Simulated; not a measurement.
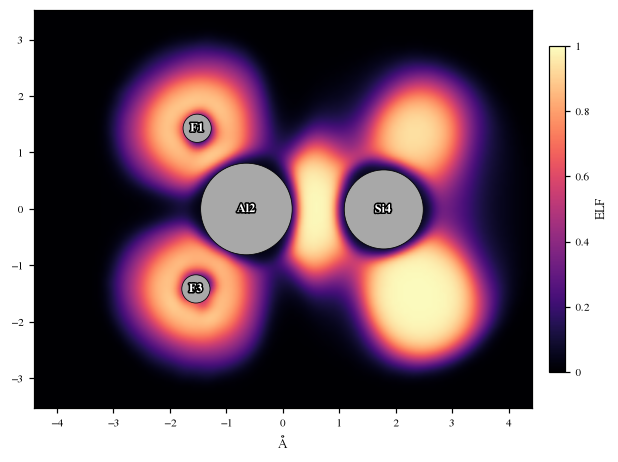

AlF2H3Si. ELF on the plane of atoms F3, Al2 and Si4. Grey discs cover the atomic cores.

The calculation used UKS PBE-D4/def2-SVP.

Input file:

```
crystal:
  periodic: [false, false, false]
  atoms:
    - { symbol: F, position_ang: [1.1433, -0.5329, 2.4232] }
    - { symbol: Al, position_ang: [0.5937, -0.8982, 0.7283] }
    - { symbol: F, position_ang: [0.9044, -2.531, 0.0466] }
    - { symbol: Si, position_ang: [-0.426, 0.7281, -0.6033] }
    - { symbol: H, position_ang: [0.3006, 0.9768, -1.8229] }
    - { symbol: H, position_ang: [-0.6575, 1.9762, 0.1688] }
    - { symbol: H, position_ang: [-0.85072, -0.3843, 0.8737] }
magnetization:
  spin_polarized: true
basis:
  gaussian: { orbitals: def2-SVP }
hamiltonian:
  xc: pbe
  dispersion: d4
relax:
  f_tol: 0.02
  max_steps: 50
output:
  orbitals: {}
```

Launched as:

```sh
dft run input.yaml --threads 2 --pin off --max-ram 3072MiB --backend cpu --events-out ev --progress --plain --runs-dir out
```

The fields are those of the relaxed geometry.

### What do the fields say about this system?

The plane passes through F, Al and Si nuclei. Al–F (1.67 Å): the ELF peaks at about 0.85 in the valence shell of F, 0.5 Å from its nucleus, and is about 0.30 at the midpoint. Al–Si (2.43 Å): the ELF peaks at about 1 between the atoms; a covalent bond. The ELF also peaks beside F3 and F1, away from the bonds: lone-pair regions.

The PBE-D4/def2-SVP relaxation behind this (7 atoms in its input) needed 28 s of wall time on 2 threads of Arm Neoverse V1, with a peak memory of 0.17 GiB. The host was shared with other jobs. The program was a development build.
